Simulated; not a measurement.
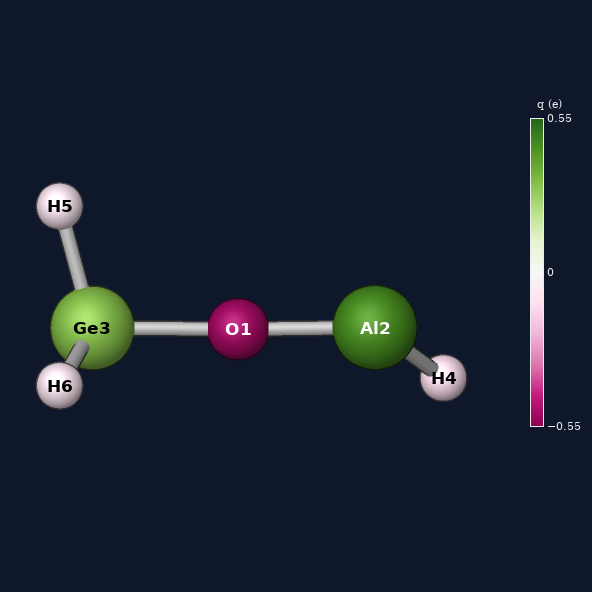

Atoms are coloured by their Mulliken charges. The computed structure is the end point of a PBE-D4/def2-SVP optimisation. No frequency run is at hand to confirm it as a minimum. Method: RKS PBE-D4/def2-SVP.

### Which atom carries the highest charge (most positive or least negative)?

Al2 (0.45 e).

### And the lowest?

O1 (−0.50 e).

List the Mulliken charges.

```csv
atom,value (e)
O1,−0.50
Al2,0.45
Ge3,0.31
H4,−0.11
H5,−0.07
H6,−0.07
```

Mulliken values depend strongly on the basis set and can even reverse the polarity of a bond.

Time and hardware: the run behind this (6 atoms in its input) took 14 s of wall time on 2 threads of Arm Neoverse V2. The host was shared, so the time is rough. The program was a development build.
